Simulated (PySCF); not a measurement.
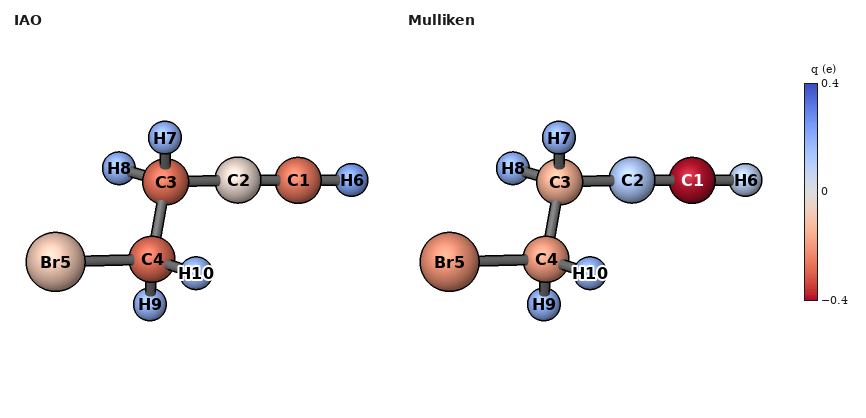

Atomic charges of one calculation by 2 schemes, on one colour scale. Computed geometry: PBE0-D3(BJ)/def2-SVP optimisation. No frequency run is at hand to confirm it as a minimum. Computed with PBE0/pcSseg-1 in dichloromethane (IEF-PCM) (PySCF 2.14.0).

Question. On which atom do the schemes disagree most?

Answer. On C2 (from −0.04 to 0.12 e).

List the charges (e), one line for each set of equivalent atoms.

```
   atom    IAO  Mulliken
     C1  −0.26     −0.39
     C2  −0.04      0.12
     C3  −0.27     −0.15
     C4  −0.28     −0.19
    Br5  −0.09     −0.21
     H6   0.22      0.09
 H7, H8   0.18      0.18
H9, H10   0.18      0.18
```

The PBE0/pcSseg-1 NMR shielding run behind this (10 atoms in its input) took 19 s of wall time on one thread of Intel Xeon Platinum 8259CL, with a peak memory of 0.72 GiB. The host was shared, so the time is rough.
